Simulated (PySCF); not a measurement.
# ClH2MgN (SMILES [NH2][Mg][Cl]): M06-L/def2-SVPD

Aim: the vertical ionisation energy of ClH2MgN at M06-L/def2-SVPD, from 2 runs. The job is set up through a Python script.

The results are computed with PySCF 2.14.0.

## 1. The system as given

ClH2MgN: 5 atoms, total charge 0, spin state singlet. As SMILES, `[NH2][Mg][Cl]`. The coordinates come from a PBE0-D4/def2-TZVP relaxation.

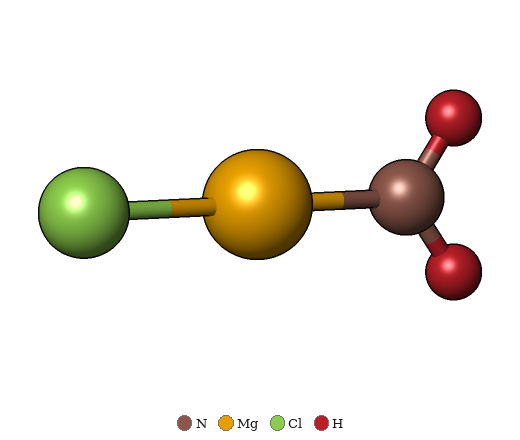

Viewed from a chosen angle; nitrogen brown, magnesium amber, chlorine green, hydrogen red.

## 2. The energy at M06-L/def2-SVPD

Input file geometry.xyz:

```xyz
5
ClH2MgN
N     -0.617700     0.544600    -0.444600
Mg     0.624500    -0.561800     0.418000
Cl     2.072300    -1.850800     1.423300
H     -0.787700     1.519100    -0.248100
H     -1.241500     0.275300    -1.190000
```

Input file input.py:

```python
from pyscf import gto, dft

mol = gto.M(
    atom='geometry.xyz',
    basis='def2-svpd',
    spin=0,
    verbose=3,
    max_memory=1860,
)

calc0 = dft.RKS(mol, xc='m06-l')
calc0.grids.level = 5
calc0.conv_tol = 1e-10
calc0.kernel()
if not calc0.converged:
    calc0 = calc0.newton().run(calc0.mo_coeff, calc0.mo_occ)

etot = calc0.e_tot
print('Final energy', etot)
```

Started as:

```
OMP_NUM_THREADS=1 python input.py
```

The log of the run:

```text
converged SCF energy = -716.075151352961
Final energy -716.0751513529615
```

Wall time 21 s (1 thread of Arm Neoverse V2, shared host); peak memory 0.46 GiB.

## 3. The doublet cation, same level

Input file job.py:

```python
from pyscf import gto, dft

mol = gto.M(
    atom='''
N       -0.617700       0.544600      -0.444600
Mg       0.624500      -0.561800       0.418000
Cl       2.072300      -1.850800       1.423300
H       -0.787700       1.519100      -0.248100
H       -1.241500       0.275300      -1.190000
''',
    max_memory=1860,
    charge=1,
    spin=1,
    verbose=3,
    basis='def2-svpd',
)

calc0 = dft.UKS(mol, xc='m06-l')
calc0.grids.level = 5
calc0.conv_tol = 1e-10
calc0.kernel()
if not calc0.converged:
    calc0 = calc0.newton().run(calc0.mo_coeff, calc0.mo_occ)

e_tot = calc0.e_tot
print('E = %.10f Eh' % e_tot)
```

Started as:

```
OMP_NUM_THREADS=1 python job.py
```

The log of the run:

```text
WARN: HOMO -0.316107204451168 >= LUMO -0.316107204451167

WARN: HOMO -0.340467492452973 >= LUMO -0.341160093753781

WARN: HOMO -0.443430732844068 >= LUMO -0.443044857408894

SCF not converged.
SCF energy = -715.745702084215 after 50 cycles  <S^2> = 0.75488142  2S+1 = 2.0048755
converged SCF energy = -715.745702085508  <S^2> = 0.75488215  2S+1 = 2.0048762
E = -715.7457020855 Eh
```

It took 1.8 min on 1 thread of Arm Neoverse V2, shared host; peak memory 0.73 GiB.

## 4. Results

Level: M06-L/def2-SVPD.

```
                                          quantity          value
                     singlet ClH2MgN: total energy  -716.07515 Eh
                    singlet ClH2MgN: dipole moment         2.33 D
                      singlet ClH2MgN: HOMO energy       -5.39 eV
                      singlet ClH2MgN: LUMO energy       -0.84 eV
                    singlet ClH2MgN: HOMO–LUMO gap        4.55 eV
                      doublet cation: total energy  -715.74570 Eh
doublet cation: HOMO energy (highest over α and β)      -12.23 eV
 doublet cation: LUMO energy (lowest over α and β)      -12.18 eV
                              doublet cation: ⟨S²⟩          0.755
vertical ionisation energy (to the doublet cation)       8.965 eV
```

**Reading.** The vertical ionisation energy comes to 8.96 eV (865 kJ/mol). −ε(HOMO) before ionisation, 5.39 eV, is 3.57 eV below this ionisation energy. Mulliken charges (singlet ClH2MgN) run from -0.70 on Cl3 to +1.50 on Mg2; in a basis this large or diffuse they mean little.
